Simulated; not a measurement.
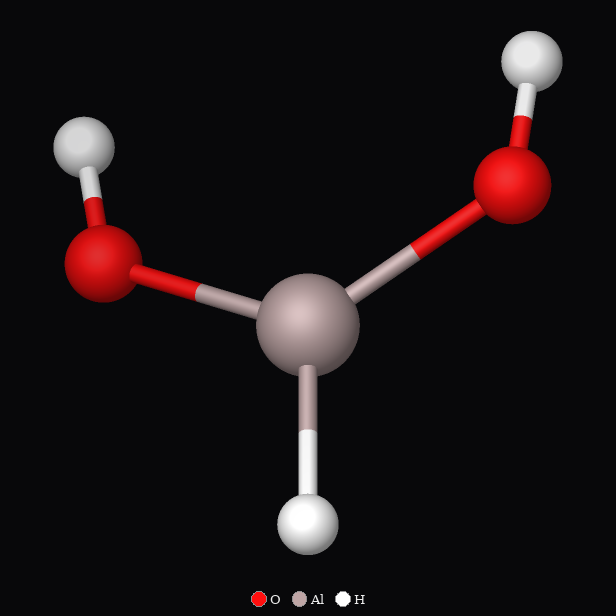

Source: calculation with the program.

A ball-and-stick model of a molecule.

State: charge +1, doublet. Geometry: the geometry of the neutral molecule.

Description:

Formula AlH3O2(+). It is an open-shell species. All atoms lie on one plane. Coordination: 2 O bent; 1 Al trigonal planar.

The PBE-D4/def2-TZVPP run behind this (6 atoms in its input) needed 2.7 s on 4 threads of Intel Xeon 6975P-C. The host was shared with other jobs. The program was a development build.
